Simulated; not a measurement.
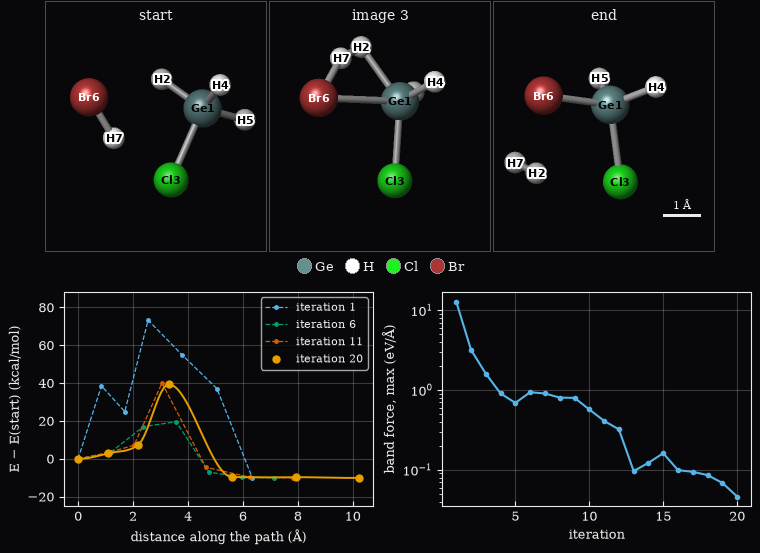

NEB run on GeH$_{4}$BrCl, made up at the start of GeH$_{3}$Cl and HBr. Images are numbered from 0 (start) to 6 (end). The plot follows the band through its iterations. A ball-and-stick model, seen from a free direction.

The calculation used an electronic-structure code, RKS BLYP-D4/def2-SVP.

Input
```yaml
crystal:
  periodic: [false, false, false]
  atoms:
    - { symbol: Ge, position_ang: [-0.300077, -0.29013, -0.05305] }
    - { symbol: H, position_ang: [-0.687171, -0.429041, 1.436995] }
    - { symbol: Cl, position_ang: [1.920928, -0.266168, -0.131313] }
    - { symbol: H, position_ang: [-0.784765, 1.03767, -0.678728] }
    - { symbol: H, position_ang: [-0.730757, -1.522602, -0.886819] }
    - { symbol: Br, position_ang: [1.295975, 2.74273, 2.03785] }
    - { symbol: H, position_ang: [1.866267, 1.663542, 1.246964] }
basis:
  gaussian: { orbitals: def2-SVP }
hamiltonian:
  xc: blyp
  dispersion: d4
neb:
  order_check: false
  images: 5
  f_tol: 0.05
  max_iterations: 60
  final_atoms:
    - { symbol: Ge, position_ang: [-0.20325133, 0.78704731, -0.50992723] }
    - { symbol: H, position_ang: [1.56101316, -0.71377607, 2.23195608] }
    - { symbol: Cl, position_ang: [1.81031161, -0.06955745, -0.65111836] }
    - { symbol: H, position_ang: [-0.71155436, 1.01915931, -1.95370158] }
    - { symbol: H, position_ang: [-1.068782, -0.16695975, 0.34723515] }
    - { symbol: Br, position_ang: [-0.08042415, 2.86045609, 0.56677518] }
    - { symbol: H, position_ang: [1.27308708, -0.78036844, 2.94067975] }
  initial_path:
    images:
      - { positions_ang: [[-0.300077, -0.29013, -0.05305], [-0.687171, -0.429041, 1.436995], [1.920928, -0.266168, -0.131313], [-0.784765, 1.03767, -0.678728], [-0.730757, -1.522602, -0.886819], [1.295975, 2.74273, 2.03785], [1.866267, 1.663542, 1.246964]] }
      - { positions_ang: [[-0.18396927, -0.19317328, -0.04808816], [-0.51542204, -0.28262782, 1.57433405], [2.01836574, -0.1837939, -0.26414415], [-0.72537666, 1.11462445, -0.66602692], [-0.69630095, -1.43538814, -0.80133683], [1.3218329, 2.53828513, 1.67955685], [1.36127027, 1.37807455, 1.49760415]] }
      - { positions_ang: [[-0.06786153, -0.09621655, -0.04312631], [-0.34367307, -0.13621463, 1.7116731], [2.11580348, -0.1014198, -0.3969753], [-0.66598832, 1.19157891, -0.65332584], [-0.6618449, -1.34817429, -0.71585466], [1.34769079, 2.33384027, 1.32126371], [0.85627354, 1.09260709, 1.74824431]] }
      - { positions_ang: [[0.0482462, 0.00074017, -0.03816447], [-0.17192411, 0.01019855, 1.84901214], [2.21324122, -0.0190457, -0.52980645], [-0.60659998, 1.26853336, -0.64062475], [-0.62738885, -1.26096043, -0.63037249], [1.37354869, 2.1293954, 0.96297056], [0.35127682, 0.80713964, 1.99888446]] }
      - { positions_ang: [[-0.03558631, 0.26284255, -0.19541873], [0.40572165, -0.23112632, 1.97666012], [2.07893135, -0.03588295, -0.57024375], [-0.64158477, 1.18540868, -1.07831703], [-0.7745199, -0.89629354, -0.30450328], [0.88889108, 2.3730823, 0.83090544], [0.6585469, 0.27797028, 2.31281622]] }
      - { positions_ang: [[-0.11941882, 0.52494493, -0.35267298], [0.9833674, -0.4724512, 2.1043081], [1.94462148, -0.0527202, -0.61068105], [-0.67656957, 1.10228399, -1.5160093], [-0.92165095, -0.53162664, 0.02136594], [0.40423346, 2.61676919, 0.69884031], [0.96581699, -0.25119908, 2.62674798]] }
      - { positions_ang: [[-0.20325133, 0.78704731, -0.50992723], [1.56101316, -0.71377607, 2.23195608], [1.81031161, -0.06955745, -0.65111836], [-0.71155436, 1.01915931, -1.95370158], [-1.068782, -0.16695975, 0.34723515], [-0.08042415, 2.86045609, 0.56677518], [1.27308708, -0.78036844, 2.94067975]] }
```

Command:
```bash
dft run input.yaml --threads 2 --pin off --max-ram 3072MiB --backend cpu --events-out ev --progress --plain --runs-dir out
```

> Did the band converge, and can the barrier be trusted?

The result is final at these settings. The band converged in 20 iterations. The largest component of the band force went from 13 to 0.046 eV/Å. The climbing image converged on the top of the path. Its vibrational analysis gives one imaginary mode (990i cm⁻¹), as a transition state must have. The first iteration put the highest image at 73.3 kcal/mol. Forward barrier 39.4 kcal/mol, backward barrier 49.4 kcal/mol, with image 3 at the top; the reaction energy is −10.0 kcal/mol.

Limits of the set-up: the start holds two separate molecules, 2.4 Å apart at their closest, whose relative position is a soft coordinate.

The run took 2.7 min on 2 threads of Arm Neoverse V1 (shared host), peak memory 0.13 GiB.
